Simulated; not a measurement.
**C$_{4}$H$_{10}$AlB: density, localisation and related maps**

| atom | x (Å) | y (Å) | z (Å) |
| --- | --- | --- | --- |
| C | -0.6137 | 0.4146 | 1.1402 |
| C | 0.4118 | 0.3575 | 0.0061 |
| C | -0.1587 | 0.0280 | -1.3792 |
| C | -0.8809 | -1.3338 | -1.3401 |
| Al | -1.9096 | -1.2621 | 0.3357 |
| B | -2.0608 | 0.7282 | 1.1655 |
| H | -2.7274 | 0.9626 | 2.1517 |
| H | -2.7495 | 0.4823 | 0.1167 |
| H | -0.1280 | 0.4300 | 2.1350 |
| H | 0.9267 | 1.3455 | -0.0095 |
| H | 1.2121 | -0.3783 | 0.2507 |
| H | -0.8746 | 0.8258 | -1.6776 |
| H | 0.6579 | 0.0500 | -2.1335 |
| H | -1.4994 | -1.5221 | -2.2428 |
| H | -0.1404 | -2.1648 | -1.2980 |
| H | -2.9186 | -2.3082 | 0.9992 |

Geometry: PBE-D3(BJ)/def2-SVP.

These are results of isolated molecule in a Gaussian basis; Kohn-Sham density functional theory, functional PBE0, not measurements.

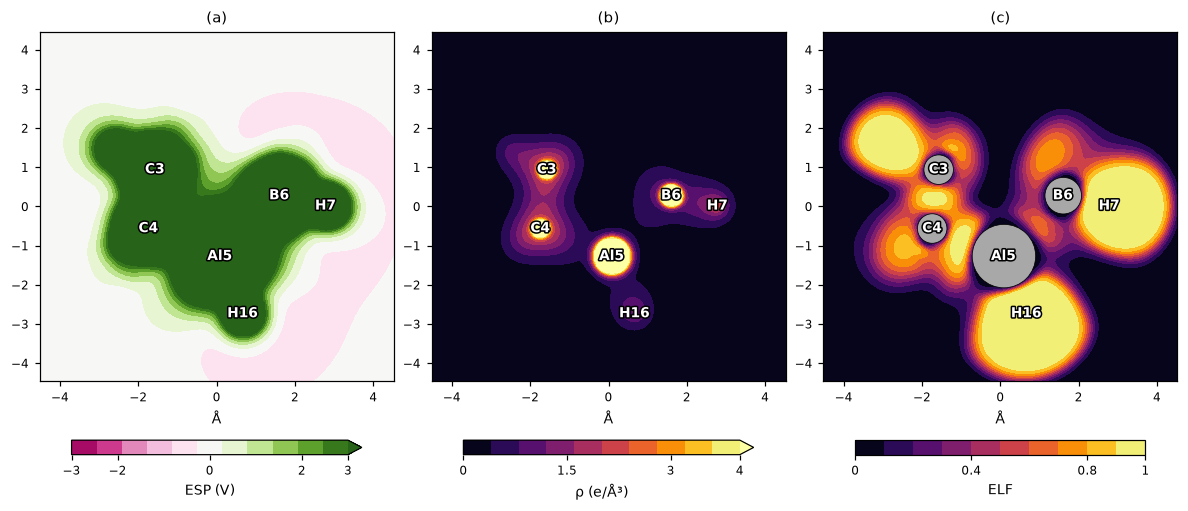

Figure 1. (a) electrostatic potential; (b) total electron density; (c) electron localisation function on the plane of atoms Al5, B6 and H7. Grey discs cover the atomic cores in the ELF map.

### Interpret the plot.

- The plane passes through C, Al, B and H nuclei.
- C–C (1.54 Å): ρ is about 1.6 e/Å³ halfway; the ELF peaks at about 0.95 between the atoms (a shared electron pair).
- C–Al (1.97 Å): the density is about 0.72 e/Å³ at the midpoint; the ELF peaks at about 0.95 between the atoms: a polar covalent bond.
- Al–B (2.16 Å): ρ is about 0.39 e/Å³ halfway; the ELF peaks at about 0.65 in the valence shell of B, 0.9 Å from its nucleus, and is about 0.55 at the midpoint.
- In this plane, outside the dense part of the molecule, the potential is most negative (−0.5 V) near H16.

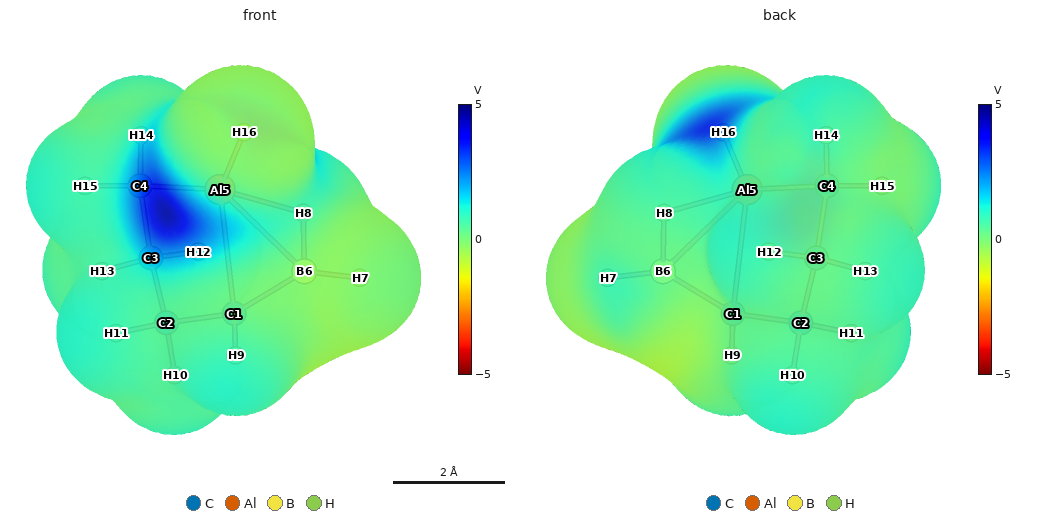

Figure 2. The electrostatic potential painted on the density surface at 0.004 e/bohr³, seen from the front and from behind; red is negative and blue positive.

### Where is the surface potential most negative and most positive?

The most negative region (about −0.7 V) lies over C1, the most positive (about +3.9 V) over Al5.

### What dipole moment does the calculation give?

Its dipole moment is 1.45 D.

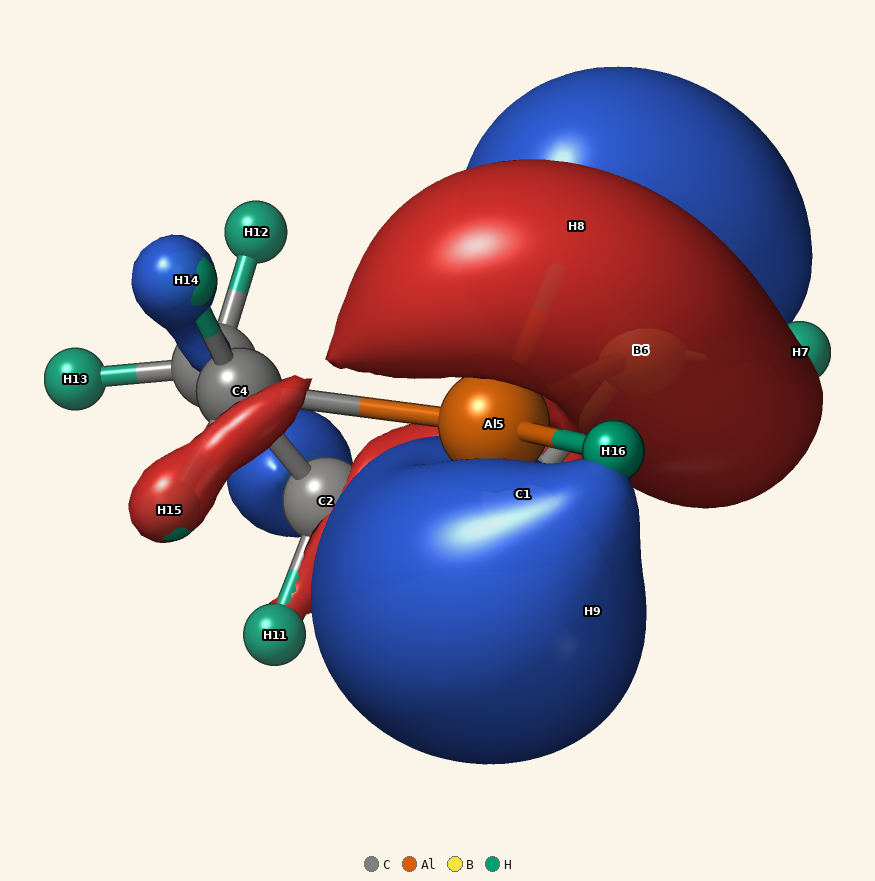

Figure 3. One frontier orbital at ±0.08 Å⁻³ᐟ² (blue and red are the two phases), seen from one side.

### Which orbital is it: HOMO or LUMO?

The LUMO, at −1.36 eV. It lies mainly on Al5 (about 35 %), B6 (about 30 %), C1 (about 10 %) and H8 (about 5 %).

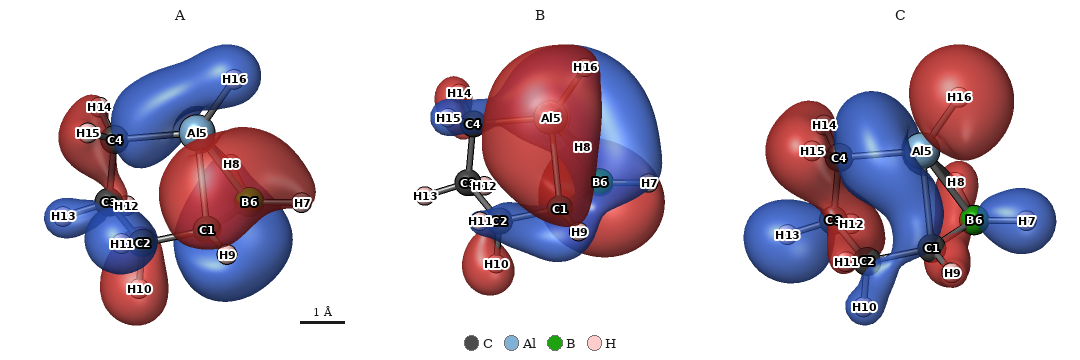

Figure 4. Three frontier orbitals at ±0.06 Å⁻³ᐟ² (red and blue are the two phases), in no order.

### Order the three orbitals by energy and name them.

C is the HOMO−1 (−7.68 eV). Its weight (Hirshfeld) is mainly on C4 (about 30 %), Al5 (about 20 %), H16 (about 15 %) and C3 (about 10 %). A is the HOMO (−7.08 eV). Its weight (Hirshfeld) is mainly on C1 (about 30 %), B6 (about 25 %), Al5 (about 15 %) and C4 (about 5 %). B is the LUMO (−1.36 eV). Its weight (Hirshfeld) is mainly on Al5 (about 35 %), B6 (about 30 %), C1 (about 10 %) and H8 (about 5 %).

### What is the HOMO–LUMO gap?

5.72 eV between the orbital energies.

Run time: the run behind this (16 atoms in its input) took 5.4 s on 4 threads of Arm Neoverse V1. Launch command: `dft run input.yaml --threads 4 --pin off --max-ram 7830MiB --events-out events.jsonl --progress --plain --runs-dir runs`. The host was shared, so the time is rough. The program was a development build.
